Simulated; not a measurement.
# Transmission over the surface Brillouin zone: Σ3(111) grain boundary in bcc W with S (substitutional)

Electrons pass Σ3(111) grain boundary in bcc W with S (substitutional) along the stacking direction (PBE). Each point is one wave vector in the plane, which is kept on the way through; one spin is counted, at the Fermi level. The mesh has 16 × 16 points. Spin–orbit coupling is left out. The cell repeats in the plane, so there is one such atom to every 17 Å².

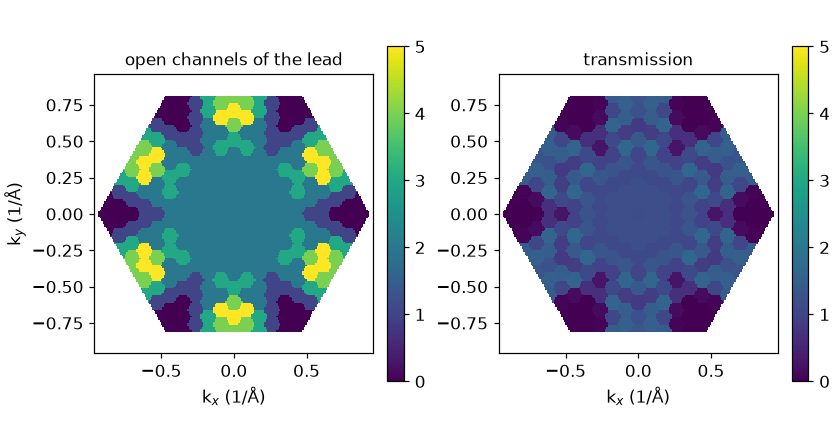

Averaged over the zone the lead offers 2.12 channels a cell and 0.94 passes, 44 %. Over 12 % of the zone the lead has no channel at this energy, so nothing can pass there.

Values given without a source come from calculations.

Run time: 7.7 min on 4 threads of Arm Neoverse V1, shared host (SCF and transmission, PBE, W46S, 47 atoms, k-mesh 7×7×1, cutoff 420 eV).
